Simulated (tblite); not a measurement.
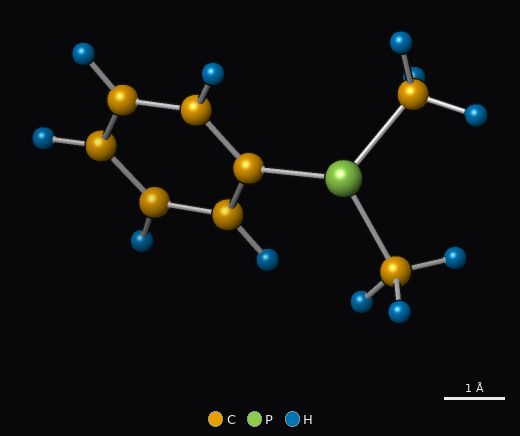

Starting structure of C₈H₁₁P. Style: ball-and-stick. Shown at a tilt.

These are results of GFN2-xTB geometry optimisation, gas phase (tblite 0.8.0), not measurements.

```xyz
20

C    -2.2860    1.2822    0.8451
P    -1.4193    0.4946   -0.5918
C    -2.3319   -1.0701   -0.9929
C     0.3451    0.1475   -0.2526
C     1.2077    1.2355   -0.1906
C     2.5609    1.0340    0.0536
C     3.0743   -0.2288    0.2598
C     2.1986   -1.2907    0.2155
C     0.8492   -1.1336   -0.0368
H    -2.0141    0.8027    1.8048
H    -2.1410    2.3769    0.8725
H    -3.4065    1.1092    0.7229
H    -1.6636   -1.9204   -0.8994
H    -3.1611   -1.2335   -0.2754
H    -2.6894   -1.0212   -2.0490
H     0.8072    2.2255   -0.3480
H     3.1966    1.9202    0.0853
H     4.1385   -0.4025    0.4639
H     2.5264   -2.3187    0.3719
H     0.2033   -1.9980   -0.0618
```

Question: Where does the relaxation end?

Answer: H15 moves most after the best rigid fit: 1.41 Å. Largest moves by element: H 1.41 Å, P 0.42 Å, C 0.39 Å. Among the contacts that change: C1–H12 1.140 → 1.089 Å, C3–H15 1.116 → 1.089 Å, C1–H10 1.107 → 1.089 Å, C1–H11 1.105 → 1.087 Å. Bond angles that change, for instance: C1–P2–C4 112.8° → 97.8°, C1–P2–C3 107.2° → 96.9°, C3–P2–C4 110.8° → 101.0°. Among other motions, torsion angles change about P2–C3 by about 65°, P2–C4 by about 25°. The energy falls by 17.8 kcal/mol in 173 geometry steps. The run took 1.1 s on 1 thread of Arm Neoverse V2, on a shared host.

Final geometry:

```xyz
20

C    -2.0910    1.3292    0.5072
P    -1.4426    0.4742   -1.0086
C    -2.2579   -1.1616   -0.7083
C     0.2563    0.1374   -0.3984
C     1.0575    1.2353   -0.0930
C     2.3614    1.0647    0.3298
C     2.8951   -0.2097    0.4335
C     2.1175   -1.3053    0.1023
C     0.8093   -1.1348   -0.3171
H    -1.8648    0.7570    1.4060
H    -1.6531    2.3209    0.5886
H    -3.1696    1.4367    0.4047
H    -1.9507   -1.8745   -1.4708
H    -2.0241   -1.5489    0.2826
H    -3.3339   -1.0169   -0.7962
H     0.6497    2.2321   -0.1907
H     2.9662    1.9265    0.5737
H     3.9142   -0.3466    0.7640
H     2.5311   -2.3019    0.1689
H     0.2243   -2.0030   -0.5811
```

After the run, drawn alike:

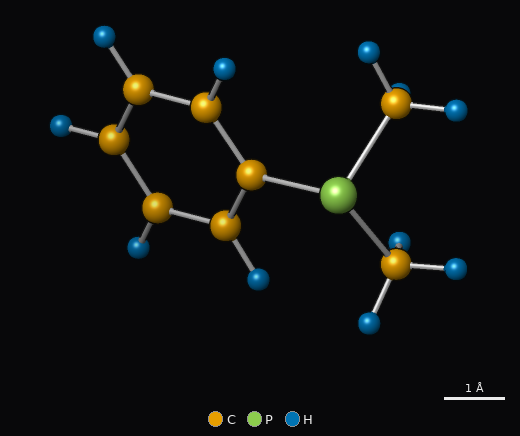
